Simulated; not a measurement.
# TiGe$_{4}$Mo: phonon calculation

TiGe$_{4}$Mo (6 atoms in the cell), computed with DFT PBE, scalar-relativistic, plane waves, PAW.

The structure was made by a generator, so it may or may not be a known phase. The run did not end well. Figures and captions count atoms from 1; the log counts them from 0 in places.

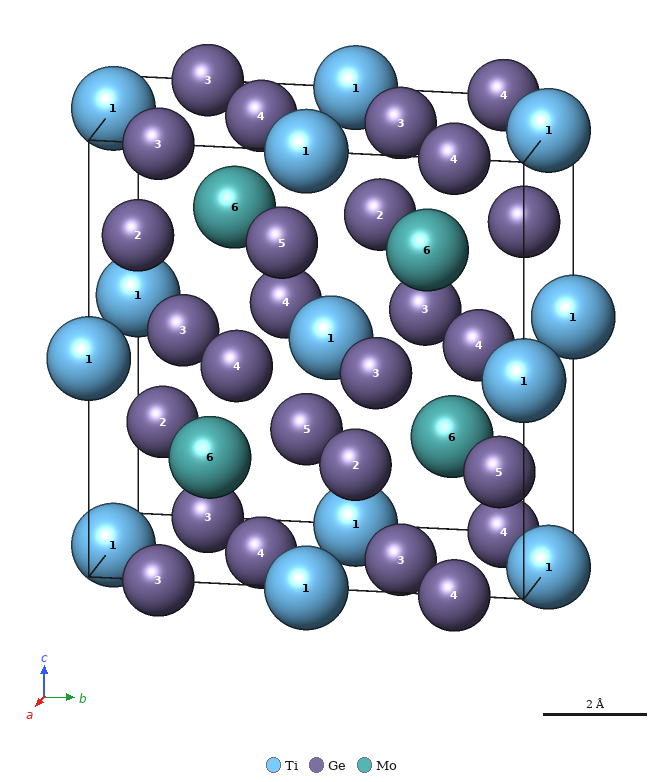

**Figure 1.** The structure (spheres-only view of the cell 4 times as large as that of the calculation, set on its symmetry axes, seen slightly off an axis; atoms are numbered from 1 in the order of the input). An atom can appear more than once, as a periodic image.

**Input**
```yaml
crystal:
  lattice:
    - [0.0, 4.3361814528, 4.416017366]
    - [2.4775656595, 0.0, 4.416017366]
    - [2.4775656595, 4.3361814528, 0.0]
  atoms:
    - { symbol: Ti, position: [0.5, 0.5, 0.5] }
    - { symbol: Ge, position: [0.0846478049, 0.4153521951, 0.0846478049] }
    - { symbol: Ge, position: [0.1599836398, 0.8400163602, 0.1599836398] }
    - { symbol: Ge, position: [0.8400163602, 0.1599836398, 0.8400163602] }
    - { symbol: Ge, position: [0.4153521951, 0.0846478049, 0.4153521951] }
    - { symbol: Mo, position: [0.75, 0.75, 0.75] }
basis:
  ecutwfc: 420
kpoints:
  mp_grid: { grid: [10, 10, 10] }
hamiltonian:
  xc: pbe
scf:
  occupations: { method: fermi_dirac, width: 0.15 }
output:
  eigenvalues: true
phonons:
  method: dfpt
  eigenvectors: true
  qmesh: [2, 2, 2]
  temperatures: { t_max: 1000, t_step: 100 }
  qpath:
    path:
      - [[0.0, 0.0, 0.0], [0.5, 0.0, 0.5], [1.0, 0.5, 0.5], [0.5, 0.5, 0.0], [0.0, 0.0, 0.0], [0.0, 0.41030771, 0.41030771]]
      - [[1.0, 0.58969229, 0.58969229], [1.0, 0.5, 0.5]]
      - [[0.5, 0.0, 0.5], [0.5, 0.24707565, 0.74707565]]
      - [[0.5, 0.75292435, 0.25292435], [0.5, 0.5, 0.0]]
    npoints: 8
```

Hardware: 4 threads of Intel Xeon @ 2.50GHz (Skylake/Cascade Lake), 192 GiB of memory available, shared host.

Launched with:
```bash
dft run input.yaml --threads 4 --pin off --max-ram 8192MiB --backend cpu --events-out ev --progress --plain --runs-dir out
```

**The program's output**
```
Warning: phonons: the dynamical matrix that this run interpolates holds no multipole term above the dipole-dipole one, and a site of this crystal is no centre of inversion, so its interpolated transverse optical and acoustic branches and sound speeds can stay off near Gamma, and the density of states and the thermodynamics with them. What a run solves at a wave vector of phonons.qpoints, Gamma apart, where the deck admits one, is free of this, and under fd what a larger phonons.supercell samples
band count auto-derived: 51 (N_el = 82.0; filled up to band 41; 50 by the electrons, moments and atoms)
Engine: dft, x86_64-unknown-linux-gnu
Pseudopotentials: kind: paw
Pseudopotential: Ti, paw, valence charge 12, recommended cutoff 420 eV (normal), Ti.paw
Pseudopotential: Ge, paw, valence charge 14, recommended cutoff 420 eV (normal), Ge.paw
Pseudopotential: Mo, paw, valence charge 14, recommended cutoff 420 eV (normal), Mo.paw
Functional definition: PBE
  parameter kappa = 0.804
  parameter beta = 0.06672455060314922
  exchange = pbe_x(kappa = kappa, mu = beta*pi^2/3)
  correlation = pbe_c(beta = beta)
Crystal: 6 atoms, lattice volume = 94.884 Å³
Basis set: ecut = 420 eV, 1881 PW (Γ), exchange–correlation on 96×96×96 points (8 copies of the dense FFT grid, shifted against one another)
Bands: 51, of which v1, the nominal top of the filled ones, is band 41 counted from 1 (40 counted from 0)
Symmetry: 4 space group operations
k-points: 171 of 1000 (time reversal used)
Non-local potential: Ti, projectors of the file, l = 0: 3, l = 1: 2, l = 2: 3, l = 3: 1
Non-local potential: Ge, projectors of the file, l = 0: 2, l = 1: 2, l = 2: 3, l = 3: 1
Non-local potential: Mo, projectors of the file, l = 0: 3, l = 1: 2, l = 2: 2, l = 3: 1
PAW form: soft (Blöchl's): semilocal exchange-correlation on the pseudo side does not see the compensation charge
PAW one-centre angular grid: Ti, 590 points (default); XC on 64 Gauss nodes
PAW one-centre angular grid: Ge, 590 points (default); XC on 64 Gauss nodes
PAW one-centre angular grid: Mo, 590 points (default); XC on 64 Gauss nodes
Initial density: superposition of atomic densities (neutral atoms: chi_scale 0, normalization atom), corrected by the library's trained network
Initial wavefunctions: pseudopotential atomic-orbital guess
Functional: x = pbe(κ = 0.804, μ = 0.2195149727645171), c = pbe(β = 0.06672455060314922)
SCF iter   1: F=—  HF=-24637.188032 eV  |F-HF|=—  |Δ(HF+E_count)|=         —  Δρ=6.10e-3  dr2=4.38e-2  ethr=1.77e-3  ⟨swp⟩=5.8  Hψ=28939  notcnv=0
preconditioner: auto → Kerker (q_TF=auto, 2.663 Å⁻¹)  [metal: Δε(μ)=0.006 eV  Ē_g=19.310 eV  σ=0.150 eV  W_gap=0.01  n_scr=34 (ndim 8)  ℏωp=31.0 eV  f_vac=0.000  D(μ)=3.00/eV (n_scr^D=16)]
SCF iter   2: F=—  HF=-24637.186817 eV  |F-HF|=—  |Δ(HF+E_count)|=   1.21e-3  Δρ=3.29e-3  dr2=1.24e-2  ethr=5.35e-5  ⟨swp⟩=1.1  Hψ=10109  notcnv=0
SCF iter   3: F=—  HF=-24637.186211 eV  |F-HF|=—  |Δ(HF+E_count)|=   6.06e-4  Δρ=4.58e-4  dr2=2.43e-4  ethr=1.52e-5  ⟨swp⟩=2.0  Hψ=9554  notcnv=0
SCF iter   4: F=—  HF=-24637.186194 eV  |F-HF|=—  |Δ(HF+E_count)|=   1.71e-5  Δρ=1.38e-4  dr2=1.59e-5  ethr=2.96e-7  ⟨swp⟩=2.0  Hψ=14343  notcnv=0
SCF iter   5: F=—  HF=-24637.186178 eV  |F-HF|=—  |Δ(HF+E_count)|=   1.62e-5  Δρ=5.95e-5  dr2=2.53e-6  ethr=1.94e-8  ⟨swp⟩=2.0  Hψ=13651  notcnv=0
SCF iter   6: F=—  HF=-24637.186181 eV  |F-HF|=—  |Δ(HF+E_count)|=   3.77e-6  Δρ=1.18e-5  dr2=1.86e-7  ethr=3.08e-9  ⟨swp⟩=2.3  Hψ=12462  notcnv=0
SCF iter   7: F=—  HF=-24637.186181 eV  |F-HF|=—  |Δ(HF+E_count)|=   1.87e-8  Δρ=3.38e-6  dr2=1.40e-8  ethr=2.27e-10  ⟨swp⟩=2.0  Hψ=10369  notcnv=0
SCF iter   8: F=—  HF=-24637.186181 eV  |F-HF|=—  |Δ(HF+E_count)|=  3.38e-10  Δρ=6.44e-7  dr2=3.20e-10  ethr=1.70e-11  ⟨swp⟩=2.3  Hψ=12890  notcnv=0
SCF iter   9: F=—  HF=-24637.186181 eV  |F-HF|=—  |Δ(HF+E_count)|=  4.00e-11  Δρ=3.42e-7  dr2=7.48e-11  ethr=1.00e-12  ⟨swp⟩=2.0  Hψ=13643  notcnv=0
SCF iter  10: F=-24637.186181 eV  HF=-24637.186181 eV  |F-HF|=7.28e-12  |Δ(HF+E_count)|=  1.02e-10  Δρ=9.43e-8  dr2=7.38e-12  ethr=1.00e-12  ⟨swp⟩=4.0  Hψ=37042  notcnv=0
SCF 1 converged in 10 iterations: F = -24637.186181 eV  dr2 = 7.38e-12
  greatest PAW one-centre occupation: 0.999 electrons in one spin orbital (limit 2), on the Ti atom at site 0 (counted from 0), in its partial waves of l = 0
Initial density: read from a saved state, or passed on in memory by an earlier SCF of this step, an earlier step, the calling program or the single point that the run made first
iter 1 solved again at ethr=1.83e-8 eV; its pass at ethr=3.10e-3 eV (dr2=1.50e-5 eV) is discarded
SCF iter   1: F=—  HF=-24637.186178 eV  |F-HF|=—  |Δ(HF+E_count)|=         —  Δρ=3.70e-7  dr2=1.28e-10  ethr=1.83e-8  ⟨swp⟩=3.2  Hψ=48539  notcnv=0
eigensolver tolerance schedule: the retry pair's looser diagonalisation over-reported the residual by 117356.32 of it (diagonalisation noise at 2.25 of the residual, at the tolerance the schedule requests for it); recorded, not acted on — ethr = c·dr2/N_el stays at c = 1.0e-1
preconditioner: auto → Kerker (q_TF=auto, 2.663 Å⁻¹)  [metal: Δε(μ)=0.004 eV  Ē_g=19.346 eV  σ=0.150 eV  W_gap=0.01  n_scr=34 (ndim 8)  ℏωp=31.0 eV  f_vac=0.000  D(μ)=2.98/eV (n_scr^D=16)]
SCF iter   2: F=—  HF=-24637.186181 eV  |F-HF|=—  |Δ(HF+E_count)|=   3.44e-6  Δρ=1.82e-7  dr2=2.44e-11  ethr=1.00e-12  ⟨swp⟩=3.5  Hψ=20787  notcnv=0
SCF iter   3: F=—  HF=-24637.186181 eV  |F-HF|=—  |Δ(HF+E_count)|=  3.64e-12  Δρ=1.25e-7  dr2=1.28e-11  ethr=1.00e-12  ⟨swp⟩=1.0  Hψ=8721  notcnv=0
iter 4 did not close the SCF: its close was put off for the readings that it lacked (scf_convergence_deferred on its scf_iter line)
SCF iter   4: F=-24637.186181 eV  HF=-24637.186181 eV  |F-HF|=7.28e-12  |Δ(HF+E_count)|=  7.28e-12  Δρ=4.44e-8  dr2=2.00e-12  ethr=1.00e-12  ⟨swp⟩=1.0  Hψ=8721  notcnv=0
iter 5 did not close the SCF: its close was put off for the readings that it lacked (scf_convergence_deferred on its scf_iter line)
SCF iter   5: F=-24637.186181 eV  HF=-24637.186181 eV  |F-HF|=0.00e0  |Δ(HF+E_count)|=    0.00e0  Δρ=1.83e-8  dr2=4.09e-13  ethr=1.00e-12  ⟨swp⟩=1.0  Hψ=8721  notcnv=0
iter 6 did not close the SCF: its close was put off for the readings that it lacked (scf_convergence_deferred on its scf_iter line)
SCF iter   6: F=-24637.186181 eV  HF=-24637.186181 eV  |F-HF|=0.00e0  |Δ(HF+E_count)|=    0.00e0  Δρ=3.47e-9  dr2=1.38e-14  ethr=1.00e-12  ⟨swp⟩=1.0  Hψ=8721  notcnv=0
iter 7 did not close the SCF: its close was put off for the readings that it lacked (scf_convergence_deferred on its scf_iter line)
SCF iter   7: F=-24637.186181 eV  HF=-24637.186181 eV  |F-HF|=3.64e-12  |Δ(HF+E_count)|=  3.64e-12  Δρ=2.30e-9  dr2=5.95e-15  ethr=1.00e-12  ⟨swp⟩=1.0  Hψ=8721  notcnv=0
SCF iter   8: F=-24637.186181 eV  HF=-24637.186181 eV  |F-HF|=3.64e-12  |Δ(HF+E_count)|=  3.64e-12  Δρ=1.41e-9  dr2=1.89e-15  ethr=1.00e-12  ⟨swp⟩=1.0  Hψ=18126  notcnv=0
SCF 2 converged in 8 iterations: F = -24637.186181 eV  dr2 = 1.89e-15
phonons: the bands overlap, so this run is a metal and interpolates without the dipole-dipole term. If the crystal is really an insulator or semiconductor, its LO-TO splitting is missing
NSCF: frozen V_eff on 171 k-points
NSCF: frozen V_eff on 282 k-points
DFPT response loops at q = (0, 0, 0) (fractional): preconditioner auto → Kerker (q_TF=auto, 2.663 Å⁻¹) (partly filled bands, converged f_vac=0.000); β = 1.00, the filter's whole step (`scf.mixing.beta` (0.50) is not read by the response loops under this deck's `scf.mixing.preconditioner`; to damp them name `kerker` or `kerker_dos`, under which they read `scf.mixing.beta`, and type it under 1.00, their step now; both keys bind the ground state too); Broyden in place of MSR1
NSCF: frozen V_eff on 1008 k-points
DFPT response loops at q = (0, 0, -0.5) (fractional): mixed as the last ones told, above
```

**What the run reported**

```csv
quantity,value
outcome,stopped at the time limit
space group (tolerance 0.01 Å),F222 (22)
wall time,39 min (CPU time 2.3 h)
peak memory,5.7 GiB
```

**Diagnosis**

The run was cut off by its time limit, so the output is incomplete. Results for this metal are sensitive to the k-point mesh.
